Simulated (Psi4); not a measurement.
Run report: C₂H₃P, single-point calculation

C₂H₃P (1-phosphapropyne), computed with MP2/cc-pVTZ, RHF (Psi4 1.11).

The geometry was optimised with PBE/cc-pVDZ.

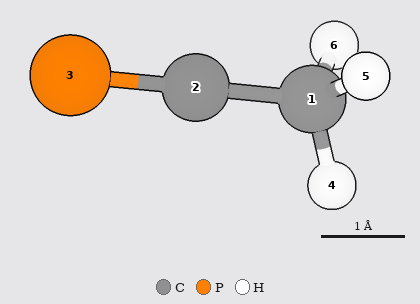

Figure 1. The structure (ball-and-stick view, seen at a tilt; atoms are numbered from 1 in the order of the input).

Input (run.py):
```python
import psi4

psi4.set_memory(1600000000)
psi4.set_num_threads(1)
psi4.core.set_output_file('c2h3p.out', False)

geom = psi4.geometry("""
C     -0.320538     0.393732    -0.264037
C      0.497563    -0.609933     0.409579
P      1.375782    -1.692473     1.133790
H     -1.148385    -0.081429    -0.832232
H      0.285219     0.988564    -0.980400
H     -0.771102     1.098651     0.466718
""")

psi4.set_options({
    'basis': 'cc-pVTZ',
    'reference': 'rhf',
    'freeze_core': True,
})

result = psi4.energy("mp2")
print(f'mp2 energy: {result:.10f} Eh')
for k, v in sorted(psi4.core.scalar_variables().items()):
    print(f'{k:45s} {v:18.10f}')
```

Command:
```bash
python run.py
```

Log:
```
SCF Algorithm Type (re)set to DF.

   => Loading Basis Set <=

    Name: CC-PVTZ
    Role: ORBITAL
    Keyword: BASIS

         ---------------------------------------------------------
                                   SCF
                              RHF Reference
                        1 Threads,   1525 MiB Core
         ---------------------------------------------------------

  ==> Geometry <==

    Molecular point group: c1
    Full point group: C1

    Geometry (in Angstrom), charge = 0, multiplicity = 1:

       Center              X                  Y                   Z               Mass
    ------------   -----------------  -----------------  -----------------  -----------------
         C           -1.063511117138     1.307485640777    -0.876269609245    12.000000000000
         C           -0.245410117138     0.303820640777    -0.202653609245    12.000000000000
         P            0.632808882862    -0.778719359223     0.521557390755    30.973761998420
         H           -1.891358117138     0.832324640777    -1.444464609245     1.007825032230
         H           -0.457754117138     1.902317640777    -1.592632609245     1.007825032230
         H           -1.514075117138     2.012404640777    -0.145514609245     1.007825032230

  Running in c1 symmetry.

  Rotational constants: A =      5.19119  B =      0.16391  C =      0.16391 [cm^-1]
  Rotational constants: A = 155628.07329  B =   4913.93465  C =   4913.93023 [MHz]
  Nuclear repulsion =   79.664814385045830

  Charge       = 0
  Multiplicity = 1
  Electrons    = 30
  Nalpha       = 15
  Nbeta        = 15

  ==> Algorithm <==

  SCF Algorithm Type is DF.
  DIIS enabled.
  MOM disabled.
  Fractional occupation disabled.
  Guess Type is SAD.
  Energy threshold   = 1.00e-08
  Density threshold  = 1.00e-08
  Integral threshold = 1.00e-12

  ==> Primary Basis <==

  Basis Set: CC-PVTZ
    Blend: CC-PVTZ
    Number of shells: 50
    Number of basis functions: 136
    Number of Cartesian functions: 154
    Spherical Harmonics?: true
    Max angular momentum: 3

   => Loading Basis Set <=

    Name: (CC-PVTZ AUX)
    Role: JKFIT
    Keyword: DF_BASIS_SCF

  ==> Integral Setup <==

  DFHelper Memory: AOs need 0.056 GiB; user supplied 1.118 GiB.
  SCF_SUBTYPE=INCORE selected. In-core MEM_DF algorithm will be used.
  Using in-core AOs.

  ==> MemDFJK: Density-Fitted J/K Matrices <==

    J tasked:                   Yes
    K tasked:                   Yes
    wK tasked:                   No
    Memory [MiB]:              1144
    Algorithm:                 Core
    Schwarz Cutoff:           1E-12
    Mask sparsity (%):       0.0000
    Fitting Condition:        1E-10

   => Auxiliary Basis Set <=

  Basis Set: (CC-PVTZ AUX)
    Blend: CC-PVTZ-JKFIT
    Number of shells: 117
    Number of basis functions: 369
    Number of Cartesian functions: 442
    Spherical Harmonics?: true
    Max angular momentum: 4

  Minimum eigenvalue in the overlap matrix is 6.1279804043E-04.
  Reciprocal condition number of the overlap matrix is 9.0462984835E-05.
    Using symmetric orthogonalization.

  ==> Pre-Iterations <==

  SCF Guess: Superposition of Atomic Densities via on-the-fly atomic UHF (no occupation information).

   -------------------------
    Irrep   Nso     Nmo
   -------------------------
     A        136     136
   -------------------------
    Total     136     136
   -------------------------

  ==> Iterations <==

                           Total Energy        Delta E     RMS |[F,P]|

   @DF-RHF iter SAD:  -417.36950143554071   -4.17370e+02   0.00000e+00
   @DF-RHF iter   1:  -418.12599454016708   -7.56493e-01   2.61879e-03 DIIS/ADIIS
   @DF-RHF iter   2:  -418.17017382978526   -4.41793e-02   1.84773e-03 DIIS/ADIIS
   @DF-RHF iter   3:  -418.20327522215365   -3.31014e-02   4.83960e-04 DIIS/ADIIS
   @DF-RHF iter   4:  -418.20634512912312   -3.06991e-03   1.48416e-04 DIIS/ADIIS
   @DF-RHF iter   5:  -418.20667508807787   -3.29959e-04   2.88757e-05 DIIS
   @DF-RHF iter   6:  -418.20668745867368   -1.23706e-05   8.66605e-06 DIIS
   @DF-RHF iter   7:  -418.20668861439742   -1.15572e-06   1.79021e-06 DIIS
   @DF-RHF iter   8:  -418.20668870988902   -9.54916e-08   6.21183e-07 DIIS
   @DF-RHF iter   9:  -418.20668871865803   -8.76901e-09   1.19909e-07 DIIS
   @DF-RHF iter  10:  -418.20668871907264   -4.14616e-10   2.15284e-08 DIIS
   @DF-RHF iter  11:  -418.20668871908362   -1.09708e-11   4.59955e-09 DIIS
  Energy and wave function converged.

  ==> Post-Iterations <==

    Orbital Energies [Eh]
    ---------------------

    Doubly Occupied:

       1A    -79.933185     2A    -11.283094     3A    -11.261677
       4A     -7.478009     5A     -5.370125     6A     -5.369670
       7A     -5.369670     8A     -1.043053     9A     -0.895899
      10A     -0.656884    11A     -0.590796    12A     -0.590783
      13A     -0.477623    14A     -0.353472    15A     -0.353462

    Virtual:

      16A      0.090462    17A      0.090463    18A      0.137179
      19A      0.202841    20A      0.211397    21A      0.211424
      22A      0.304389    23A      0.373381    24A      0.373392
      25A      0.376812    26A      0.436930    27A      0.445731
      28A      0.445736    29A      0.471943    30A      0.472068
      31A      0.558236    32A      0.558246    33A      0.575132
      34A      0.575262    35A      0.605636    36A      0.625206
      37A      0.646345    38A      0.646379    39A      0.684949
      40A      0.834575    41A      0.867717    42A      0.868438
      43A      0.914936    44A      0.971661    45A      0.972545
      46A      1.045409    47A      1.115380    48A      1.190384
      49A      1.190404    50A      1.233516    51A      1.233792
      52A      1.305250    53A      1.359452    54A      1.359598
      55A      1.385900    56A      1.497097    57A      1.497151
      58A      1.546084    59A      1.546091    60A      1.593610
      61A      1.593638    62A      1.606770    63A      1.607143
      64A      1.639707    65A      1.717705    66A      1.771915
      67A      1.772027    68A      1.836849    69A      1.837077
      70A      1.990071    71A      2.061099    72A      2.061231
      73A      2.187574    74A      2.319497    75A      2.319776
      76A      2.504458    77A      2.569535    78A      2.569871
      79A      2.586449    80A      2.632041    81A      2.633025
      82A      2.771357    83A      2.948247    84A      2.991795
      85A      3.004811    86A      3.005507    87A      3.067890
      88A      3.124915    89A      3.125915    90A      3.126481
      91A      3.225675    92A      3.226039    93A      3.253308
      94A      3.338778    95A      3.339912    96A      3.412131
      97A      3.412556    98A      3.435544    99A      3.435949
     100A      3.592035   101A      3.600933   102A      3.618540
     103A      3.618860   104A      3.677293   105A      3.740196
     106A      3.740295   107A      3.901101   108A      3.901624
     109A      4.075580   110A      4.132027   111A      4.132298
     112A      4.210352   113A      4.253526   114A      4.253878
     115A      4.354236   116A      4.404293   117A      4.404334
     118A      4.453732   119A      4.650422   120A      4.708850
     121A      4.795116   122A      4.795345   123A      5.152410
     124A      5.152543   125A      5.229391   126A      5.346152
     127A      5.419116   128A      5.419228   129A      5.502738
     130A      5.581617   131A      5.581656   132A      6.044145
     133A      6.177940   134A      6.177987   135A      8.631975
     136A     13.903829

    Final Occupation by Irrep:
              A
    DOCC [    15 ]
    NA   [    15 ]
    NB   [    15 ]

  @DF-RHF Final Energy:  -418.20668871908362

   => Energetics <=

    Nuclear Repulsion Energy =             79.6648143850458297
    One-Electron Energy =                -733.6882005573886545
    Two-Electron Energy =                 235.8166974532592235
    Total Energy =                       -418.2066887190836155

Computation Completed

Properties will be evaluated at   0.000000,   0.000000,   0.000000 [a0]

Properties computed using the SCF density matrix

 Multipole Moments:

 ------------------------------------------------------------------------------------
     Multipole            Electronic (a.u.)      Nuclear  (a.u.)        Total (a.u.)
 ------------------------------------------------------------------------------------

 L = 1.  Multiply by 2.5417464519 to convert [e a0] to [Debye]
 Dipole X            :          3.8450057           -4.2038498           -0.3588441
 Dipole Y            :         -4.7272755            5.1666893            0.4394138
 Dipole Z            :          3.1681703           -3.4634717           -0.2953014
 Magnitude           :                                                    0.6395752

 ------------------------------------------------------------------------------------

	total time  =          2 seconds =       0.03 minutes

  //>>>>>>>>>>>>>>>>>>>>>>>>>>>>>>>>>>>//
  //               DFMP2               //
  //<<<<<<<<<<<<<<<<<<<<<<<<<<<<<<<<<<<//

   => Loading Basis Set <=

    Name: (CC-PVTZ AUX)
    Role: RIFIT
    Keyword: DF_BASIS_MP2

	 --------------------------------------------------------
	                          DF-MP2
	      2nd-Order Density-Fitted Moller-Plesset Theory
	              RMP2 Wavefunction,   1 Threads

	 --------------------------------------------------------

   => Auxiliary Basis Set <=

  Basis Set: (CC-PVTZ AUX)
    Blend: CC-PVTZ-RI
    Number of shells: 108
    Number of basis functions: 374
    Number of Cartesian functions: 463
    Spherical Harmonics?: true
    Max angular momentum: 4

	 --------------------------------------------------------
	                 NBF =   136, NAUX =   374
	 --------------------------------------------------------
	   CLASS    FOCC     OCC    AOCC    AVIR     VIR    FVIR
	   PAIRS       7      15       8     121     121       0
	 --------------------------------------------------------

	-----------------------------------------------------------
	 ==================> DF-MP2 Energies <====================
	-----------------------------------------------------------
	 Reference Energy          =    -418.2066887190836155 [Eh]
	 Singles Energy            =      -0.0000000000000000 [Eh]
	 Same-Spin Energy          =      -0.1127879087324690 [Eh]
	 Opposite-Spin Energy      =      -0.3653929829581626 [Eh]
	 Correlation Energy        =      -0.4781808916906317 [Eh]
	 Total Energy              =    -418.6848696107742285 [Eh]
	-----------------------------------------------------------
	 ================> DF-SCS-MP2 Energies <==================
	-----------------------------------------------------------
	 SCS Same-Spin Scale       =       0.3333333333333333 [-]
	 SCS Opposite-Spin Scale   =       1.2000000000000000 [-]
	 SCS Same-Spin Energy      =      -0.0375959695774897 [Eh]
	 SCS Opposite-Spin Energy  =      -0.4384715795497952 [Eh]
	 SCS Correlation Energy    =      -0.4760675491272848 [Eh]
	 SCS Total Energy          =    -418.6827562682108805 [Eh]
	-----------------------------------------------------------

	total time  =          0 seconds =       0.00 minutes
```

Standard output:
```
mp2 energy: -418.6848696108 Eh
CURRENT CORRELATION ENERGY                         -0.4781808917
CURRENT ENERGY                                   -418.6848696108
CURRENT REFERENCE ENERGY                         -418.2066887191
CUSTOM SCS-MP2 CORRELATION ENERGY                  -0.4760675491
CUSTOM SCS-MP2 TOTAL ENERGY                      -418.6827562682
DD SOLVATION ENERGY                                 0.0000000000
HF KINETIC ENERGY                                 417.8971010097
HF POTENTIAL ENERGY                              -836.1037897288
HF TOTAL ENERGY                                  -418.2066887191
HF VIRIAL RATIO                                     2.0007408228
MP2 CORRELATION ENERGY                             -0.4781808917
MP2 DOUBLES ENERGY                                 -0.4781808917
MP2 OPPOSITE-SPIN CORRELATION ENERGY               -0.3653929830
MP2 SAME-SPIN CORRELATION ENERGY                   -0.1127879087
MP2 SINGLES ENERGY                                 -0.0000000000
MP2 TOTAL ENERGY                                 -418.6848696108
NUCLEAR REPULSION ENERGY                           79.6648143850
ONE-ELECTRON ENERGY                              -733.6882005574
PCM POLARIZATION ENERGY                             0.0000000000
PE ENERGY                                           0.0000000000
SCF ITERATION ENERGY                             -418.2066887191
SCF ITERATIONS                                     11.0000000000
SCF TOTAL ENERGY                                 -418.2066887191
SCS-MP2 CORRELATION ENERGY                         -0.4760675491
SCS-MP2 TOTAL ENERGY                             -418.6827562682
TWO-ELECTRON ENERGY                               235.8166974533
```

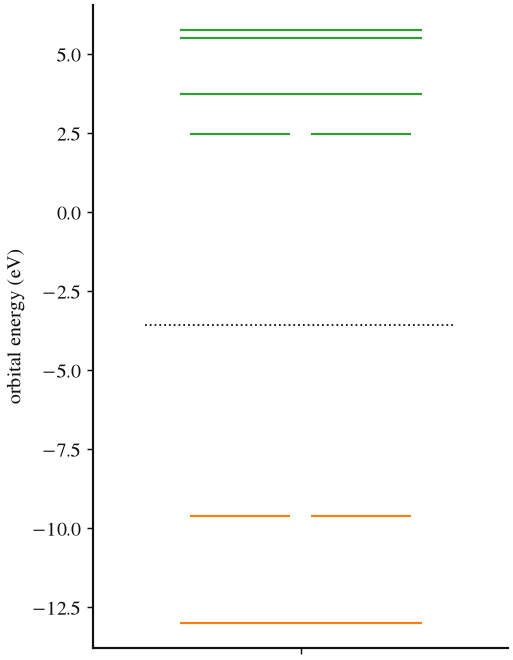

Figure 2. Orbital energies near the frontier (SCF reference); the dotted line parts filled from empty levels, and levels within 0.02 eV of each other stand side by side. Highest filled −9.62 eV, lowest empty 2.46 eV, 12.08 eV apart.

Key numbers:

| quantity | value |
| --- | --- |
| outcome | converged |
| total energy | −418.684870 hartree |
| SCF energy | −418.206689 hartree |
| MP2 energy | −418.684870 hartree |
| correlation energy | −0.478181 hartree |
| basis functions | 136 |
| HOMO of the SCF reference | −9.62 eV |
| LUMO of the SCF reference | 2.46 eV |
| hardware | 1 thread of Intel Xeon @ 2.90GHz (Ice Lake), 64 GiB of memory available, shared host |
| wall time | 3.6 s |
| peak memory | 0.34 GiB |
